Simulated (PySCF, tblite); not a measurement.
# C3H5BNO2+: geometry, infrared bands, NMR shifts and spin-spin couplings, part 2 of 2

tblite 0.8.0 and PySCF 2.14.0. Atoms count from 0. The steps go on from the part before.

## (5) Indirect couplings: B3LYP/pcJ-1

What the job is given:

```
{"job": {"kind": "j", "xc": "B3LYP", "basis": "pcJ-1"}, "charge": 1, "multiplicity": 1}
O     -2.390158    -0.143782    -0.137271
B     -1.166550     0.050470     0.267333
O     -0.722662     0.021686     1.508438
C      0.065520     0.445260    -0.906411
C      1.213812    -0.151067    -0.428911
C      2.306411    -0.308705     0.412788
N      2.003260    -1.280211    -0.395978
H     -2.750293    -0.116109    -1.022555
H     -1.349490    -0.113939     2.225121
H      0.067469     1.533042    -0.853039
H     -0.264298     0.052089    -1.864840
H      2.988178     0.010580     1.169299
```

Level: B3LYP/pcJ-1 indirect spin-spin coupling, non-relativistic, gas phase.

Output:

```text
coarse grid: 10680 points
cycle   1  E = -346.9012685398  dE =  1.560e+00  |g| = 9.690e-01  |ddm| = 3.018e+00
cycle   2  E = -346.5917362246  dE =  3.095e-01  |g| = 1.593e+00  |ddm| = 1.631e+00
cycle   3  E = -347.0602740435  dE = -4.685e-01  |g| = 1.550e-01  |ddm| = 1.139e+00
cycle   4  E = -347.0632511214  dE = -2.977e-03  |g| = 1.129e-01  |ddm| = 1.756e-01
cycle   5  E = -347.0654953466  dE = -2.244e-03  |g| = 1.569e-02  |ddm| = 6.298e-02
cycle   6  E = -347.0655376977  dE = -4.235e-05  |g| = 6.708e-03  |ddm| = 1.466e-02
cycle   7  E = -347.0655453242  dE = -7.626e-06  |g| = 2.884e-03  |ddm| = 5.461e-03
final grid: 105104 points
cycle   8  E = -347.1378346203  dE = -1.628e-04  |g| = 8.551e-03  |ddm| = 2.113e-02
cycle   9  E = -347.1377997171  dE =  3.490e-05  |g| = 1.533e-02  |ddm| = 1.450e-02
cycle  10  E = -347.1378488022  dE = -4.909e-05  |g| = 1.503e-03  |ddm| = 9.691e-03
cycle  11  E = -347.1378491911  dE = -3.889e-07  |g| = 7.660e-04  |ddm| = 1.492e-03
cycle  12  E = -347.1378493112  dE = -1.201e-07  |g| = 2.346e-04  |ddm| = 5.973e-04
cycle  13  E = -347.1378493227  dE = -1.143e-08  |g| = 1.560e-05  |ddm| = 1.684e-04
cycle  14  E = -347.1378493227  dE = -1.887e-11  |g| = 1.274e-05  |ddm| = 1.687e-05
converged SCF energy = -347.1378493227

Indirect spin-spin couplings (Hz)
  i      j    bonds     total        FC       PSO       DSO        SD
  0 O    1 B    1    -28.528   -32.511     4.413    -0.147    -0.283
  0 O    3 C    2     -0.085    -0.648     0.564    -0.000         -
  0 O    4 C    3     -0.347    -0.149    -0.219     0.021         -
  0 O    6 N    4      0.157     0.012     0.064    -0.010     0.092
  0 O    7 H    1   -121.028  -110.826    -9.880    -0.322         -
  0 O    8 H    3     -1.000    -1.562     0.495     0.067         -
  0 O    9 H    3     -0.103    -0.130    -0.071     0.098         -
  0 O   10 H    3      0.107     0.000     0.117    -0.011         -
  1 B    2 O    1    -24.195   -28.690     4.936    -0.147    -0.295
  1 B    3 C    1     29.510    29.667    -0.779     0.343     0.279
  1 B    4 C    2     -2.033    -2.376    -0.059     0.147     0.255
  1 B    5 C    3      0.227     0.181     0.009    -0.012     0.049
  1 B    6 N    3     -0.496    -0.338    -0.034     0.004    -0.127
  1 B    7 H    2      6.988     7.655     0.885    -1.497    -0.055
  1 B    8 H    2      0.415     1.542     0.126    -1.126    -0.128
  1 B    9 H    2     -8.970    -9.165    -0.261     0.363     0.093
  1 B   10 H    2     -8.685    -8.640    -0.270     0.208     0.018
  1 B   11 H    4     -0.480    -0.426     0.190    -0.223    -0.022
  2 O    3 C    2    -12.730   -13.102     0.383    -0.011         -
  2 O    4 C    3     -0.615    -0.656     0.084    -0.044         -
  2 O    5 C    4     -0.740    -0.799     0.080    -0.021         -
  2 O    7 H    3     -1.121    -1.290    -0.304     0.472         -
  2 O    8 H    1   -101.599   -91.097   -10.164    -0.338         -
  2 O    9 H    3      0.756     0.747    -0.022     0.032         -
  2 O   10 H    3     -1.195    -1.285    -0.118     0.208         -
  2 O   11 H    5      0.162     0.118     0.044    -0.001         -
  3 C    4 C    1     74.243    79.191    -5.212     0.263         -
  3 C    5 C    2     -1.477    -0.665    -0.710    -0.103         -
  3 C    6 N    2     -1.462    -2.133     0.765     0.040    -0.134
  3 C    7 H    3      0.498     0.576    -0.094     0.016         -
  3 C    8 H    3      6.699     6.745     0.575    -0.621         -
  3 C    9 H    1    155.261   153.565     0.854     0.842         -
  3 C   10 H    1    153.859   152.204     0.816     0.838         -
  3 C   11 H    3     -1.596    -1.459     0.277    -0.413         -
  4 C    5 C    1     43.518    46.711    -3.368     0.174         -
  4 C    6 N    1     22.451    14.903     6.503    -0.050     1.095
  4 C    8 H    4      0.163     0.108     0.504    -0.448         -
  4 C    9 H    2     -5.049    -3.960    -0.977    -0.112         -
  4 C   10 H    2     -6.307    -5.284    -0.911    -0.112         -
  4 C   11 H    2      4.878     4.913     0.732    -0.766         -
  5 C    6 N    1     18.536     8.133     9.954    -0.026     0.476
  5 C    8 H    5      0.170     0.149     0.332    -0.311         -
  5 C    9 H    3      3.466     3.682     0.004    -0.220         -
  5 C   10 H    3      8.909     9.255     0.174    -0.520         -
  5 C   11 H    1    291.434   293.595    -2.907     0.745         -
  6 N    9 H    3     -1.555    -1.836     0.062     0.218     0.002
  6 N   10 H    3      0.479     0.115     0.334     0.067    -0.037
  6 N   11 H    2     -6.385    -7.781     1.095     0.384    -0.082
  7 H    8 H    4     -0.239     0.092     2.753    -3.084         -
  7 H    9 H    4     -0.464    -0.329     0.457    -0.592         -
  7 H   10 H    4     -0.237    -0.185    -1.413     1.362         -
  8 H    9 H    4     -1.205    -1.064     1.935    -2.076         -
  8 H   11 H    6     -0.151    -0.077     0.987    -1.061         -
  9 H   10 H    2     -5.536    -5.729     2.939    -2.747         -
  9 H   11 H    4      2.873     2.942     0.819    -0.888         -
 10 H   11 H    4      2.497     2.657     1.701    -1.861         -
```

It took 60 s on 1 thread of Arm Neoverse N1, shared host; peak memory 0.92 GiB.

Couplings of 1 Hz or more, nine at most for each number of bonds, with means over like pairs (isotopes 11B, 13C, 1H, 15N, 17O):

```csv
pair,bonds,J (Hz),Fermi contact (Hz),dihedral (°)
C5–H11,1,291.4,293.6,–
C3–H9,1,154.6,152.9,–
O0–H7,1,-111.3,-101.0,–
C3–C4,1,74.2,79.2,–
C4–C5,1,43.5,46.7,–
B1–C3,1,29.5,29.7,–
O0–B1,1,-26.4,-30.6,–
C4–N6,1,22.5,14.9,–
C5–N6,1,18.5,8.1,–
B1–H9,2,-8.8,-8.9,–
O0–C3,2,-6.4,-6.9,–
N6–H11,2,-6.4,-7.8,–
C4–H9,2,-5.7,-4.6,–
H9–H10,2,-5.5,-5.7,–
C4–H11,2,4.9,4.9,–
B1–H7,2,3.7,4.6,–
B1–C4,2,-2.0,-2.4,–
C3–C5,2,-1.5,-0.7,–
C5–H9,3,6.2,6.5,–
C3–H7,3,3.6,3.7,–
C3–H11,3,-1.6,-1.5,-12
O0–H8,3,-1.1,-1.4,–
H9–H11,4,2.7,2.8,–
```

The spin-dipole term was solved for some atoms only; pairs without it lack that part.

The response was solved for the nuclei of B, C, H, N alone, so couplings that need other nuclei can be missing.

Quadrupole couplings from the field gradients of the same density:

```
atom  isotope  eQq/h (MHz)     η
  O0      17O       -8.538  0.06
  O2      17O       -8.050  0.07
  N6      14N        5.366  0.52
  B1      11B        2.313  0.76
```

Joined with the shifts from before (PBE0/pcSseg-1, unscaled), the couplings predict the line list below for 500 MHz. Couplings to quadrupolar nuclei are left out.

¹H NMR δ 12.87 (t, J = 2.7 Hz, 1H), 5.75 (br s, 2H), 4.73 (d, J = 2.7 Hz, 2H). The letters are first-order; like nuclei with unlike couplings give more lines.

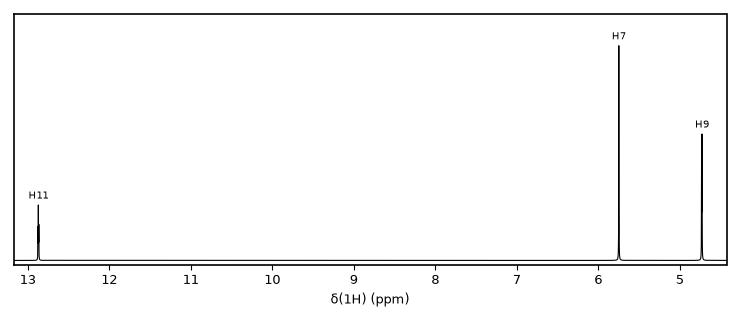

Simulated proton spectrum at 500 MHz, by exact diagonalisation of each spin system; lines 1.2 Hz wide, exchangeable protons uncoupled.

## (6) What came out

The summary covers parts 1 to 2.

```
                                                               quantity                     value
                              strongest single infrared mode (GFN2-xTB)      770 cm⁻¹, 566 km/mol
                                           zero-point energy (GFN2-xTB)             51.4 kcal/mol
                                 ¹³C shifts against TMS (PBE0/pcSseg-1)    222.3, 217.4, 34.4 ppm
 ¹H shifts against TMS (PBE0/pcSseg-1, means over atoms taken as alike)     12.87, 5.75, 4.73 ppm
¹⁷O shifts against H2O (PBE0/pcSseg-1, means over atoms taken as alike)                 126.7 ppm
                            ¹¹B shifts against BF3·OEt2 (PBE0/pcSseg-1)                  16.9 ppm
                                 ¹⁵N shifts against NH3 (PBE0/pcSseg-1)                 500.6 ppm
                            largest coupling of the table (B3LYP/pcJ-1)  ¹J(C,H) C5–H11, 291.4 Hz
```

**Reading.** Over 154 steps the energy fell by 2.343 eV; of the close pairs, O0–B1 changed most, 1.479 to 1.303 Å. No mode is imaginary among the 30: a minimum at this level. The strongest single mode, at 770 cm⁻¹, moves mainly H7. GFN2-xTB is a fitted tight-binding method: band positions and strengths are rough. Its intensities can rank the bands wrongly. At PBE0/pcSseg-1: The largest span, 1142 ppm, is at N6, where the paramagnetic term is -556 ppm. Of the pairs tabulated at B3LYP/pcJ-1, C5–H11 couples most strongly (291.4 Hz; Fermi contact 293.6 Hz). Couplings across rotatable bonds belong to this one conformer; where others are populated, the observed values are averages.
